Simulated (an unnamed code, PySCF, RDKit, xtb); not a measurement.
# C2H8AlBS: ranking a sample of isomers, part 2 of 2

Which of a sample of isomers of C2H8AlBS is the most stable in the gas at 298.15 K, and what are its properties? The sample is small against all isomers, and the most stable one of this formula need not be in it.

xtb, the unnamed code and PySCF; isolated molecules.

## 11. c522a at MP2/def2-TZVPP

The input, input.yaml:

```yaml
crystal:
  periodic: [false, false, false]
  atoms:
    - {symbol: C, position_ang: [-0.589558, 1.700248, 1.502063]}
    - {symbol: C, position_ang: [-3.333071, 0.766314, -0.389863]}
    - {symbol: Al, position_ang: [-1.609476, 0.340598, 0.427123]}
    - {symbol: B, position_ang: [-0.662463, 0.961815, 2.825405]}
    - {symbol: S, position_ang: [-0.743759, -1.661026, 0.122449]}
    - {symbol: H, position_ang: [-1.662249, 1.038934, 3.525761]}
    - {symbol: H, position_ang: [0.218732, 0.189647, 3.167944]}
    - {symbol: H, position_ang: [0.392008, 1.782760, 0.991385]}
    - {symbol: H, position_ang: [-1.232696, 2.592035, 1.354554]}
    - {symbol: H, position_ang: [-3.741525, -0.077132, -0.981823]}
    - {symbol: H, position_ang: [-3.258770, 1.650811, -1.057355]}
    - {symbol: H, position_ang: [-4.073928, 1.021638, 0.398152]}
    - {symbol: H, position_ang: [0.324466, -1.416227, 0.932955]}
basis:
  gaussian:
    orbitals: def2-TZVPP
correlation:
  method: mp2
  frozen_orbitals: {S: 5, Al: 5, H: 0, B: 1, C: 1}
```

Run with:

```
$ dft run input.yaml --threads 2 --pin off --max-ram 5220MiB --events-out events.jsonl --progress --plain --runs-dir runs
```

Standard output (excerpt; [...] marks lines left out):

```text
Warning: RAYON_NUM_THREADS=2 ignored (pool sized by the plan → 2); use --threads N
Functional definition: HF
  name "HF"
[...]
1658 factors; integrals over basis functions are off by at most 1.1e-3 eV
[...]
mean field -20262.58519567 eV, -744.6362714672 hartree, gradient 3.4e-6 eV, S^2 0.000000; 0 other end points of the search recorded, 0 dependent functions left out
13 core orbitals not correlated: weight in the atoms' cores, before any rotation towards them, 1.000 or more for the frozen orbitals, at most 0.000 for the correlated occupied ones
reference -20262.58519567 eV, -744.6362714672 hartree; 14, 14 occupied and 262, 262 virtual orbitals, 1658 factors
second order -19.47771721 eV of doubles, -0.00000000 eV of singles
Total energy: -20282.06291288 eV, -745.3520643722 hartree
```

It took 5.1 s on 2 threads of Intel Xeon 6975P-C (Granite Rapids), shared host; peak memory 0.77 GiB.

## 12. c036a at CCSD(T)/def2-SVP

The input, input.yaml:

```yaml
crystal:
  periodic: [false, false, false]
  atoms:
    - symbol: C
      position_ang: [-0.356371, 1.711234, 0.720698]
    - symbol: C
      position_ang: [-3.038951, -0.589866, 1.455633]
    - symbol: Al
      position_ang: [-2.165270, 0.754941, 0.326501]
    - symbol: B
      position_ang: [-0.512792, 1.563735, 2.197269]
    - symbol: S
      position_ang: [0.176117, 0.251170, -0.277846]
    - symbol: H
      position_ang: [-0.452854, 0.476891, 2.746158]
    - symbol: H
      position_ang: [-0.785065, 2.559544, 2.844475]
    - symbol: H
      position_ang: [-0.233420, 2.669123, 0.189464]
    - symbol: H
      position_ang: [-0.051591, 0.759312, -1.527647]
    - symbol: H
      position_ang: [-2.810919, 1.414804, -0.980858]
    - symbol: H
      position_ang: [-3.665472, -0.105666, 2.234424]
    - symbol: H
      position_ang: [-3.707159, -1.232187, 0.844714]
    - symbol: H
      position_ang: [-2.308019, -1.239686, 1.976290]
basis:
  gaussian:
    orbitals: def2-SVP
correlation:
  method: ccsd_t
  frozen_orbitals: {S: 5, Al: 5, H: 0, B: 1, C: 1}
```

Run with:

```
$ dft run input.yaml --threads 2 --pin off --max-ram 5220MiB --events-out events.jsonl --progress --plain --runs-dir runs
```

Standard output (excerpt; [...] marks lines left out):

```text
Warning: RAYON_NUM_THREADS=2 ignored (pool sized by the plan → 2); use --threads N
[... 2 set-up lines as earlier in the session ...]
[...]
1171 factors; integrals over basis functions are off by at most 1.1e-3 eV
[...]
mean field -20251.67857782 eV, -744.2354606541 hartree, gradient 7.1e-6 eV, S^2 0.000000; 0 other end points of the search recorded, 0 dependent functions left out
13 core orbitals not correlated: weight in the atoms' cores, before any rotation towards them, 1.000 or more for the frozen orbitals, at most 0.000 for the correlated occupied ones
reference -20251.67857782 eV, -744.2354606541 hartree; 14, 14 occupied and 91, 91 virtual orbitals, 1171 factors
second order -15.78818321 eV of doubles, -0.00000000 eV of singles
cycle   1  -17.00505988 eV  change    -1.2e0 eV  update   9.7e-2
[...]
cycle   9  -17.61352119 eV  change    1.2e-5 eV  update   2.3e-5
perturbative correction -0.58255461 eV, -0.0214084870 hartree
Total energy: -20269.87465362 eV, -744.9041541060 hartree
```

Run time: 4.5 s. Hardware: 2 threads of Intel Xeon 6975P-C (Granite Rapids), shared host; peak memory 0.67 GiB.

## 13. The ranking

Energies in kcal/mol from c522a; G adds the thermal terms to the CCSD(T)/def2-SVP + MP2/def2-TZVPP - MP2/def2-SVP energy. The columns left of the relaxed level are at the tight-binding geometries.

| label | SMILES | spin | GFN2-xTB | HF/STO-3G | r2SCAN-D4/def2-SVP | PBE-D3(BJ)/def2-SVP | HF/def2-SVP | MP2/def2-SVP | CCSD(T)/def2-SVP + MP2/def2-TZVPP - MP2/def2-SVP | G | share at equilibrium | T1 |
| --- | --- | --- | --- | --- | --- | --- | --- | --- | --- | --- | --- | --- |
| c522a | B[CH2][Al]([CH3])[SH] | singlet | 0.0 | 0.0 | 0.0 | 0.0 | 0.0 | 0.0 | 0.0 | 0.0 | 100.0 % | 0.012 |
| c036a | [BH2][CH]1[SH][AlH]1[CH3] ‡ | singlet | 21.3 | 36.1 | 35.7 | 30.7 | 40.2 | 34.1 | 32.5 | 31.6 | < 0.1 % | 0.013 |
| c335b | [BH2][CH2][AlH]1[CH2][SH]1 ‡ | singlet | 23.5 | 42.1 | 39.1 | 35.9 | 42.4 | 38.8 | 37.2 | 36.8 | < 0.1 % | 0.012 |

‡ marks the bonded skeleton alone, with all bonds drawn single: no Lewis structure was assigned that passes a check against the bond lengths.

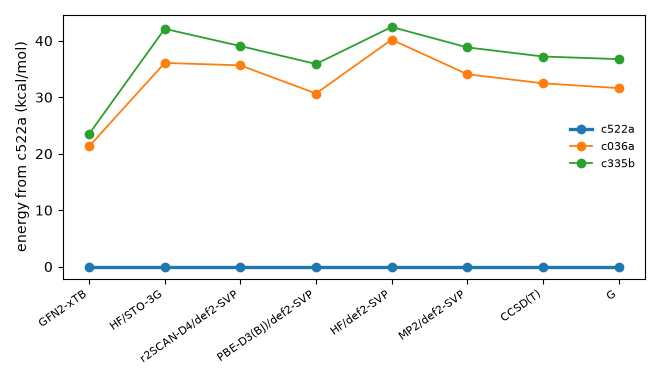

The finalists at each level, measured from c522a.

Lowest found: c522a, `B[CH2][Al]([CH3])[SH]`, a singlet. Bond lengths: C1–Al3 2.011 Å, C2–Al3 1.954 Å, C1–B4 1.517 Å, Al3–S5 2.202 Å, B4–H6 1.223 Å, B4–H7 1.221 Å, C1–H8 1.110 Å, C1–H9 1.109 Å, C2–H10 1.108 Å, C2–H11 1.111 Å, C2–H12 1.111 Å, S5–H13 1.363 Å. Some angles: C1–Al3–C2 121.6°, C1–Al3–S5 119.3°, C2–Al3–S5 119.1°, Al3–C1–B4 96.5°, Al3–C1–H8 104.7°, Al3–C1–H9 100.3°, B4–C1–H8 118.7°, B4–C1–H9 118.6°, Al3–C2–H10 112.5°, Al3–C2–H11 111.5°.

```xyz
13

C    -0.5896    1.7002    1.5021
C    -3.3331    0.7663   -0.3899
Al   -1.6095    0.3406    0.4271
B    -0.6625    0.9618    2.8254
S    -0.7438   -1.6610    0.1224
H    -1.6622    1.0389    3.5258
H     0.2187    0.1896    3.1679
H     0.3920    1.7828    0.9914
H    -1.2327    2.5920    1.3546
H    -3.7415   -0.0771   -0.9818
H    -3.2588    1.6508   -1.0574
H    -4.0739    1.0216    0.3982
H     0.3245   -1.4162    0.9330
```

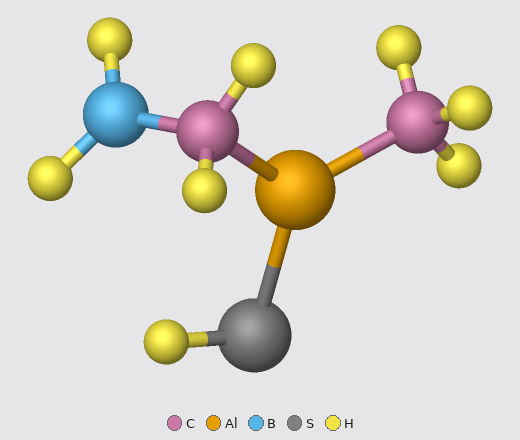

The lowest structure found, seen from a chosen angle (carbon pink, aluminium amber, boron blue, sulfur grey, hydrogen yellow).

## 14. Density, orbitals and dipole (PBE0/def2-SVPD)

The input, input.yaml:

```yaml
crystal:
  periodic: [false, false, false]
  atoms:
    - symbol: C
      position_ang: [-0.589558, 1.700248, 1.502063]
    - symbol: C
      position_ang: [-3.333071, 0.766314, -0.389863]
    - symbol: Al
      position_ang: [-1.609476, 0.340598, 0.427123]
    - symbol: B
      position_ang: [-0.662463, 0.961815, 2.825405]
    - symbol: S
      position_ang: [-0.743759, -1.661026, 0.122449]
    - symbol: H
      position_ang: [-1.662249, 1.038934, 3.525761]
    - symbol: H
      position_ang: [0.218732, 0.189647, 3.167944]
    - symbol: H
      position_ang: [0.392008, 1.782760, 0.991385]
    - symbol: H
      position_ang: [-1.232696, 2.592035, 1.354554]
    - symbol: H
      position_ang: [-3.741525, -0.077132, -0.981823]
    - symbol: H
      position_ang: [-3.258770, 1.650811, -1.057355]
    - symbol: H
      position_ang: [-4.073928, 1.021638, 0.398152]
    - symbol: H
      position_ang: [0.324466, -1.416227, 0.932955]
basis:
  gaussian:
    orbitals: def2-SVPD
hamiltonian:
  xc: pbe0
output: {forces: true, orbitals: {seedname: orbitals}}
```

Run with:

```
$ dft run input.yaml --threads 2 --pin off --max-ram 5220MiB --events-out events.jsonl --progress --plain --runs-dir runs
```

Standard output (excerpt; [...] marks lines left out):

```text
Warning: RAYON_NUM_THREADS=2 ignored (pool sized by the plan → 2); use --threads N
Functional definition: PBE0
  name "PBE0"
[...]
1529 factors; their error is unknown
[...]
mean field -20296.66253639 eV, -745.8885906402 hartree, gradient 4.2e-5 eV, S^2 0.000000; 0 other end points of the search recorded, 0 dependent functions left out
[...]
reference -20296.66258350 eV, -745.8885923715 hartree; 27, 27 occupied and 148, 148 virtual orbitals, 1529 factors
[...]
Atom 8 at    -1.232696     2.592035     1.354554 Å, force     0.178361    -0.214003     0.044687 eV/Å
Atom 9 at    -3.741525    -0.077132    -0.981823 Å, force     0.082851     0.226474     0.146907 eV/Å
Atom 10 at    -3.258770     1.650811    -1.057355 Å, force    -0.034702    -0.223248     0.166072 eV/Å
Atom 11 at    -4.073928     1.021638     0.398152 Å, force     0.168141    -0.060592    -0.216068 eV/Å
Atom 12 at     0.324466    -1.416227     0.932955 Å, force    -0.198820    -0.072428    -0.163982 eV/Å
Dipole moment:    -0.077468     0.335589    -0.202874 e Å
```

It took 3.6 s on 2 threads of Intel Xeon 6975P-C (Granite Rapids), shared host; peak memory 0.48 GiB.

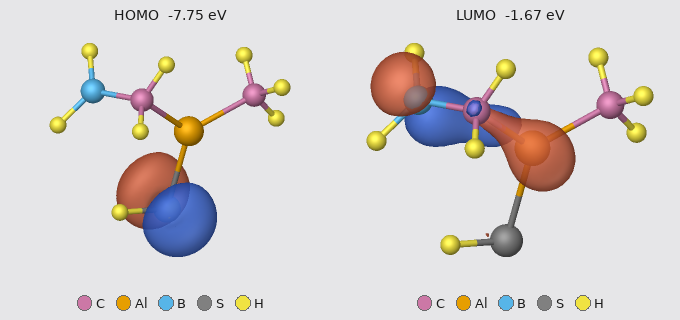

Frontier orbitals of this run, surfaces at ±0.2 Å^-3/2.

## 15. Electronic excitations (TD-PBE0/def2-SVPD)

An in-house driver calls PySCF's response routines at TD-PBE0/def2-SVPD; it has no typed input.

Standard output:

```text
coarse grid: 11472 points
cycle   1  E = -745.7365189165  dE = -6.189e-04  |g| = 4.776e-01  |ddm| = 3.984e+00
cycle   2  E = -745.7249732047  dE =  1.155e-02  |g| = 5.220e-01  |ddm| = 1.356e+00
cycle   3  E = -745.8034154516  dE = -7.844e-02  |g| = 2.936e-02  |ddm| = 6.863e-01
cycle   4  E = -745.8035960631  dE = -1.806e-04  |g| = 1.812e-02  |ddm| = 7.178e-02
cycle   5  E = -745.8037004923  dE = -1.044e-04  |g| = 3.078e-03  |ddm| = 3.135e-02
cycle   6  E = -745.8037031627  dE = -2.670e-06  |g| = 1.085e-03  |ddm| = 6.924e-03
final grid: 100240 points
cycle   7  E = -745.8886866385  dE = -1.815e-05  |g| = 6.947e-03  |ddm| = 5.785e-02
cycle   8  E = -745.8886784624  dE =  8.176e-06  |g| = 8.711e-03  |ddm| = 1.953e-02
cycle   9  E = -745.8887002417  dE = -2.178e-05  |g| = 4.260e-04  |ddm| = 1.074e-02
cycle  10  E = -745.8887002986  dE = -5.690e-08  |g| = 1.198e-04  |ddm| = 9.357e-04
cycle  11  E = -745.8887003029  dE = -4.309e-09  |g| = 3.479e-05  |ddm| = 2.171e-04
cycle  12  E = -745.8887003032  dE = -3.304e-10  |g| = 9.722e-06  |ddm| = 5.546e-05
converged SCF energy = -745.8887003032

Static polarisability (au): isotropic 89.366, principal 76.108 95.260 96.730

Singlet excitations
state   eV       nm        f      main configurations
  1   5.1785    239.4   0.06411   H->L 0.97
  2   5.2621    235.6   0.03181   H-1->L 0.96
  3   5.6330    220.1   0.00130   H-2->L 0.97
  4   5.6894    217.9   0.00241   H-3->L 0.96
  5   6.1613    201.2   0.05967   H->L+1 0.92
  6   6.5130    190.4   0.00549   H->L+3 0.60, H->L+2 0.23
  7   6.5920    188.1   0.01945   H-4->L 0.52, H-1->L+1 0.26
  8   6.7316    184.2   0.05413   H-1->L+1 0.69, H-4->L 0.26

Triplet excitations (Tamm-Dancoff, eV): 4.4109 4.5153 5.1381
```

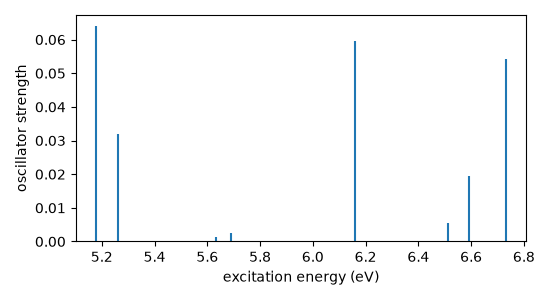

Vertical excitations as sticks.

The roots found:

| excited state | energy (eV) | strength |
| --- | --- | --- |
| 1 | 5.178 | 0.0641 |
| 2 | 5.262 | 0.0318 |
| 3 | 5.633 | 0.0013 |
| 4 | 5.689 | 0.0024 |
| 5 | 6.161 | 0.0597 |
| 6 | 6.513 | 0.0055 |
| 7 | 6.592 | 0.0194 |
| 8 | 6.732 | 0.0541 |

## 16. NMR shieldings (GIAO PBE0/pcSseg-1)

An in-house driver calls PySCF's response routines at GIAO PBE0/pcSseg-1; it has no typed input.

Standard output:

```text
coarse grid: 11472 points
cycle   1  E = -746.0101461506  dE =  3.878e-02  |g| = 5.006e-01  |ddm| = 3.064e+00
cycle   2  E = -745.9986097071  dE =  1.154e-02  |g| = 5.533e-01  |ddm| = 9.689e-01
cycle   3  E = -746.0821291696  dE = -8.352e-02  |g| = 2.919e-02  |ddm| = 5.187e-01
cycle   4  E = -746.0822808122  dE = -1.516e-04  |g| = 1.942e-02  |ddm| = 5.158e-02
cycle   5  E = -746.0823927869  dE = -1.120e-04  |g| = 3.206e-03  |ddm| = 2.269e-02
cycle   6  E = -746.0823948264  dE = -2.039e-06  |g| = 1.305e-03  |ddm| = 4.727e-03
final grid: 100240 points
cycle   7  E = -746.1119198729  dE = -1.632e-05  |g| = 6.903e-03  |ddm| = 1.919e-02
cycle   8  E = -746.1119122185  dE =  7.654e-06  |g| = 8.664e-03  |ddm| = 1.339e-02
cycle   9  E = -746.1119323783  dE = -2.016e-05  |g| = 3.874e-04  |ddm| = 7.747e-03
cycle  10  E = -746.1119324223  dE = -4.393e-08  |g| = 1.254e-04  |ddm| = 5.273e-04
cycle  11  E = -746.1119324266  dE = -4.295e-09  |g| = 3.074e-05  |ddm| = 1.353e-04
cycle  12  E = -746.1119324268  dE = -2.065e-10  |g| = 1.214e-05  |ddm| = 3.519e-05
converged SCF energy = -746.1119324268

GIAO shielding tensors (ppm)
atom      isotropic    diamagn.    paramagn.     s11        s22        s33       span
  0 C      124.199     259.102    -134.902     37.080    143.956    191.561    154.481
  1 C      188.514     252.707     -64.194    179.753    190.093    195.696     15.943
  2 Al     280.342     800.808    -520.465    214.407    289.798    336.823    122.416
  3 B       32.750     194.167    -161.416    -45.110      8.797    134.564    179.674
  4 S      597.715    1060.355    -462.640    433.371    663.100    696.674    263.302
  5 H       24.367      28.295      -3.928     18.526     25.880     28.694     10.168
  6 H       24.355      29.676      -5.321     18.234     25.470     29.361     11.126
  7 H       27.908      33.933      -6.026     25.730     26.105     31.888      6.158
  8 H       27.693      30.219      -2.526     25.250     26.376     31.454      6.205
  9 H       30.938      29.296       1.642     26.175     28.871     37.768     11.593
 10 H       31.065      29.756       1.309     27.209     28.024     37.962     10.753
 11 H       31.032      27.760       3.272     27.095     28.060     37.942     10.847
 12 H       29.360      32.755      -3.395     22.767     27.346     37.968     15.201
```

Isotropic shieldings, averaged over atoms that the bond graph makes equivalent (absolute, not shifts):

| atoms | shielding (ppm) |
| --- | --- |
| C1 | 124.2 |
| C2 | 188.5 |
| Al3 | 280.3 |
| B4 | 32.8 |
| S5 | 597.7 |
| H6, H7 | 24.36 |
| H8, H9 | 27.80 |
| H10, H11, H12 | 31.01 |
| H13 | 29.36 |

## 17. The cation at the same geometry (PBE0/def2-SVPD)

The input, input.yaml:

```yaml
crystal:
  periodic: [false, false, false]
  atoms:
    - {symbol: C, position_ang: [-0.589558, 1.700248, 1.502063]}
    - {symbol: C, position_ang: [-3.333071, 0.766314, -0.389863]}
    - {symbol: Al, position_ang: [-1.609476, 0.340598, 0.427123]}
    - {symbol: B, position_ang: [-0.662463, 0.961815, 2.825405]}
    - {symbol: S, position_ang: [-0.743759, -1.661026, 0.122449]}
    - {symbol: H, position_ang: [-1.662249, 1.038934, 3.525761]}
    - {symbol: H, position_ang: [0.218732, 0.189647, 3.167944]}
    - {symbol: H, position_ang: [0.392008, 1.782760, 0.991385]}
    - {symbol: H, position_ang: [-1.232696, 2.592035, 1.354554]}
    - {symbol: H, position_ang: [-3.741525, -0.077132, -0.981823]}
    - {symbol: H, position_ang: [-3.258770, 1.650811, -1.057355]}
    - {symbol: H, position_ang: [-4.073928, 1.021638, 0.398152]}
    - {symbol: H, position_ang: [0.324466, -1.416227, 0.932955]}
basis:
  gaussian: {orbitals: def2-SVPD}
total_charge: 1
magnetization: {spin_polarized: true, initial_magnetization: 1}
hamiltonian: {xc: {name: PBE0}}
```

Run with:

```
$ dft run input.yaml --threads 2 --pin off --max-ram 5220MiB --events-out events.jsonl --progress --plain --runs-dir runs
```

Standard output (excerpt; [...] marks lines left out):

```text
Warning: RAYON_NUM_THREADS=2 ignored (pool sized by the plan → 2); use --threads N
[... 2 set-up lines as earlier in the session ...]
[...]
1529 factors; their error is unknown
[...]
mean field -20286.90439002 eV, -745.5299853756 hartree, gradient 2.1e-5 eV, S^2 0.761682; 6 other end points of the search recorded, 0 dependent functions left out
reference -20286.90443867 eV, -745.5299871635 hartree; 27, 26 occupied and 148, 149 virtual orbitals, 1529 factors
Total energy: -20286.90443867 eV, -745.5299871635 hartree
```

Run time: 15 s. Hardware: 2 threads of Intel Xeon 6975P-C (Granite Rapids), shared host; peak memory 0.67 GiB.

Difference from the parent: 9.76 eV.

## 18. The anion at the same geometry (PBE0/def2-SVPD)

Edit input.yaml of step 17 so:

```diff
@@ -18,4 +18,5 @@
   gaussian: {orbitals: def2-SVPD}
-total_charge: 1
+total_charge: -1
 magnetization: {spin_polarized: true, initial_magnetization: 1}
 hamiltonian: {xc: {name: PBE0}}
+scf: {lower_state_search: "off"}
```

Run with:

```
$ dft run input.yaml --threads 2 --pin off --max-ram 5220MiB --events-out events.jsonl --progress --plain --runs-dir runs
```

Standard output (excerpt; [...] marks lines left out):

```text
Warning: RAYON_NUM_THREADS=2 ignored (pool sized by the plan → 2); use --threads N
[... 2 set-up lines as earlier in the session ...]
[...]
1529 factors; their error is unknown
[...]
mean field -20296.79086697 eV, -745.8933067023 hartree, gradient 6.0e-6 eV, S^2 0.757465; 0 other end points of the search recorded, 0 dependent functions left out
reference -20296.79091710 eV, -745.8933085443 hartree; 28, 27 occupied and 147, 148 virtual orbitals, 1529 factors
Total energy: -20296.79091710 eV, -745.8933085443 hartree
Checks for a lower state left out: stability, starts, cluster_reference, orbital_swaps, neighbouring_geometries, increment
```

It took 3.9 s on 2 threads of Intel Xeon 6975P-C (Granite Rapids), shared host; peak memory 0.54 GiB.

Parent less the species with the added electron: 0.13 eV.

## 19. The triplet at the same geometry (PBE0/def2-SVPD)

The input, input.yaml:

```yaml
crystal:
  periodic: [false, false, false]
  atoms:
    - symbol: C
      position_ang: [-0.589558, 1.700248, 1.502063]
    - symbol: C
      position_ang: [-3.333071, 0.766314, -0.389863]
    - symbol: Al
      position_ang: [-1.609476, 0.340598, 0.427123]
    - symbol: B
      position_ang: [-0.662463, 0.961815, 2.825405]
    - symbol: S
      position_ang: [-0.743759, -1.661026, 0.122449]
    - symbol: H
      position_ang: [-1.662249, 1.038934, 3.525761]
    - symbol: H
      position_ang: [0.218732, 0.189647, 3.167944]
    - symbol: H
      position_ang: [0.392008, 1.782760, 0.991385]
    - symbol: H
      position_ang: [-1.232696, 2.592035, 1.354554]
    - symbol: H
      position_ang: [-3.741525, -0.077132, -0.981823]
    - symbol: H
      position_ang: [-3.258770, 1.650811, -1.057355]
    - symbol: H
      position_ang: [-4.073928, 1.021638, 0.398152]
    - symbol: H
      position_ang: [0.324466, -1.416227, 0.932955]
basis:
  gaussian: {orbitals: def2-SVPD}
magnetization: {spin_polarized: true, initial_magnetization: 2}
hamiltonian: {xc: {name: PBE0}}
```

Run with:

```
$ dft run input.yaml --threads 2 --pin off --max-ram 5220MiB --events-out events.jsonl --progress --plain --runs-dir runs
```

Standard output (excerpt; [...] marks lines left out):

```text
Warning: RAYON_NUM_THREADS=2 ignored (pool sized by the plan → 2); use --threads N
[... 2 set-up lines as earlier in the session ...]
[...]
1529 factors; their error is unknown
[...]
mean field -20292.23861226 eV, -745.7260144272 hartree, gradient 6.5e-6 eV, S^2 2.006053; 7 other end points of the search recorded, 0 dependent functions left out
reference -20292.23866285 eV, -745.7260162862 hartree; 28, 26 occupied and 147, 149 virtual orbitals, 1529 factors
Total energy: -20292.23866285 eV, -745.7260162862 hartree
```

It took 14 s on 2 threads of Intel Xeon 6975P-C (Granite Rapids), shared host; peak memory 0.65 GiB.

It lies 4.42 eV above the singlet.

## 20. What came out

What follows sums up all 2 parts.

```
                                           quantity                                                                                value
                             lowest structure found                                                       B[CH2][Al]([CH3])[SH], singlet
                                      next finalist                      [BH2][CH]1[SH][AlH]1[CH3] ‡, singlet, 31.6 kcal/mol higher in G
          share at equilibrium, among the finalists                                                                              100.0 %
                                             funnel  15 starts, 13 minima at GFN2-xTB, 10 screening runs, 1 rescued, 3 relaxed, 3 ranked
                     dipole moment (PBE0/def2-SVPD)                                                                               1.92 D
                       HOMO energy (PBE0/def2-SVPD)                                                                             -7.75 eV
                       LUMO energy (PBE0/def2-SVPD)                                                                             -1.67 eV
                     HOMO–LUMO gap (PBE0/def2-SVPD)                                                                              6.08 eV
              lowest excitation (TD-PBE0/def2-SVPD)                                                                  5.18 eV (f = 0.064)
lowest triplet excitation, same level, Tamm-Dancoff                                                                              4.41 eV
                         vertical ionisation energy                                                                              9.76 eV
                         vertical electron affinity                                                                              0.13 eV
                      vertical triplet less singlet                                                                             +4.42 eV
```

**Reading.** The search ends on `B[CH2][Al]([CH3])[SH]`. Among the finalists first place is clear (31.6 kcal/mol); structures outside the list aren't covered. GFN2-xTB, HF/STO-3G, r2SCAN-D4/def2-SVP, PBE-D3(BJ)/def2-SVP, HF/def2-SVP and MP2/def2-SVP already put its bonding pattern lowest among the structures in one piece. 2 minima inside the window were never screened. The search is not exhaustive (a finite list of starts, one conformer a finalist), so a lower isomer can't be ruled out. Only 4 drawn patterns were tried, so whole families of isomers are missing, and the result ranks this sample alone. The lowest isomer need not be the one that is made and kept in a bottle, which depends on barriers.

‡ marks the bonded skeleton alone, with all bonds drawn single: no Lewis structure was assigned that passes a check against the bond lengths.
